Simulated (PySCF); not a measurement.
# singlet [PO2]+ at 6 levels

We compute a comparison of 6 runs (B3LYP/def2-TZVPP, BHLYP/def2-TZVPP, BLYP/def2-TZVPP, M06-2X/def2-TZVPP, SVWN5/def2-TZVPP, revPBE/def2-TZVPP) of singlet [PO2]+. 

Program for the calculation: PySCF 2.14.0.

4 further runs of the same task are left out: 4 set aside as unsound or not needed. Runs told in other sessions of the task aren't counted.

### Step 1. The structure to begin with

[PO2]+ has 3 atoms, charge +1, and is taken as a singlet. SMILES of the parent species: `[O]P=O`. The shape is that of a GFN2-xTB optimisation. That shape belongs to the parent species and isn't relaxed for this state.

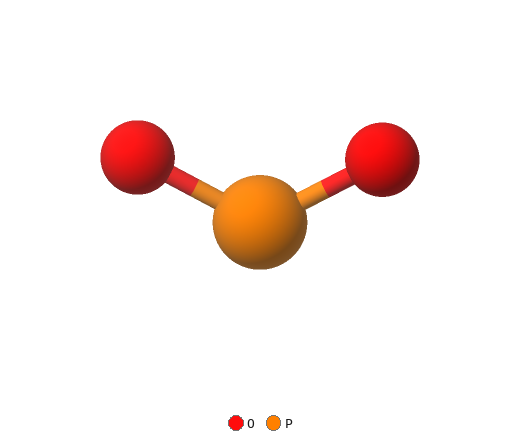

The structure, seen from a chosen angle (oxygen red, phosphorus orange).

### Step 2. A single-point energy at B3LYP/def2-TZVPP (run 1)

Input file input.py:

```python
from pyscf import gto, dft

mol = gto.Mole()
mol.atom = '''
O      0.331710     1.226310     0.317670
P     -0.403940     0.077030    -0.212130
O      0.072230    -1.303340    -0.105540
'''
mol.basis = 'def2-tzvpp'
mol.verbose = 3
mol.charge = 1
mol.max_memory = 1860
mol.build()

calc0 = dft.RKS(mol, xc='b3lyp')
calc0.conv_tol = 1e-10
calc0.grids.level = 5
calc0.kernel()
if not calc0.converged:
    calc0 = calc0.newton().run(calc0.mo_coeff, calc0.mo_occ)

energy = calc0.e_tot
print('E(%s) = %.9f' % ('B3LYP', energy))
```

Run with:

```bash
$ OMP_NUM_THREADS=1 python input.py
```

Log:

```text
converged SCF energy = -491.444926378215
E(B3LYP) = -491.444926378
```

Wall time 11 s (1 thread of Arm Neoverse V2, shared host); peak memory 0.51 GiB.

### Step 3. The energy at BHLYP/def2-TZVPP (run 2)

Input file input.py:

```python
from pyscf import gto, dft

mol = gto.Mole()
mol.atom = [
    ('O', (0.331710, 1.226310, 0.317670)),
    ('P', (-0.403940, 0.077030, -0.212130)),
    ('O', (0.072230, -1.303340, -0.105540)),
]
mol.basis = 'def2-tzvpp'
mol.verbose = 3
mol.max_memory = 1860
mol.charge = 1
mol.build()

mf = dft.RKS(mol, xc='bhandhlyp')
mf.grids.level = 5
mf.conv_tol = 1e-10
mf.kernel()
if not mf.converged:
    mf = mf.newton().run(mf.mo_coeff, mf.mo_occ)

energy = mf.e_tot
print(f'total energy: {energy:.8f} hartree')
```

Run with:

```bash
$ OMP_NUM_THREADS=1 python input.py
```

Log:

```text
converged SCF energy = -491.333818873529
total energy: -491.33381887 hartree
```

It took 11 s on 1 thread of Arm Neoverse V2, shared host; peak memory 0.51 GiB.

Runs 3 to 5 aren't shown in full; the table further down has their settings and results.

### Step 4. The energy at revPBE/def2-TZVPP (run 6)

Input file input.xyz:

```xyz
3

O      0.331710     1.226310     0.317670
P     -0.403940     0.077030    -0.212130
O      0.072230    -1.303340    -0.105540
```

Input file calc.py:

```python
from pyscf import gto, dft

mol = gto.M(
    atom='input.xyz',
    spin=0,
    verbose=3,
    basis='def2-tzvpp',
    charge=1,
    max_memory=1860,
)

ks = dft.RKS(mol, xc='revpbe')
ks.conv_tol = 1e-10
ks.grids.level = 5
ks.kernel()
if not ks.converged:
    ks = ks.newton().run(ks.mo_coeff, ks.mo_occ)

e_tot = ks.e_tot
print('Final energy', e_tot)
```

Run with:

```bash
$ OMP_NUM_THREADS=1 python calc.py
```

Log:

```text
converged SCF energy = -491.341341972759
Final energy -491.3413419727593
```

Run time: 10 s. Hardware: 1 thread of Arm Neoverse V2, shared host; peak memory 0.51 GiB.

### Step 5. All runs side by side

```csv
run,level,energy (Eh),HOMO energy (eV),LUMO energy (eV),HOMO–LUMO gap (eV),wall time
1,B3LYP/def2-TZVPP,-491.444926,-18.21,-15.17,3.04,11 s
2,BHLYP/def2-TZVPP,-491.333819,-19.98,-13.95,6.03,11 s
3,BLYP/def2-TZVPP,-491.447268,-16.71,-15.66,1.05,11 s
4,M06-2X/def2-TZVPP,-491.340681,-20.08,-13.94,6.14,24 s
5,SVWN5/def2-TZVPP,-489.137812,-17.01,-16.01,1.00,7.5 s
6,revPBE/def2-TZVPP,-491.341342,-16.74,-15.67,1.07,10 s
```

### Step 6. Summary of results

```
            quantity          value
 run 6: total energy  -491.34134 Eh
  run 6: HOMO energy      -16.74 eV
  run 6: LUMO energy      -15.67 eV
run 6: HOMO–LUMO gap        1.07 eV
```

The HOMO–LUMO gap runs from 1.00 eV (SVWN5/def2-TZVPP) to 6.14 eV (M06-2X/def2-TZVPP). Totals of different functionals can't be ranked against each other. All runs together took 74 s, the longest 24 s.
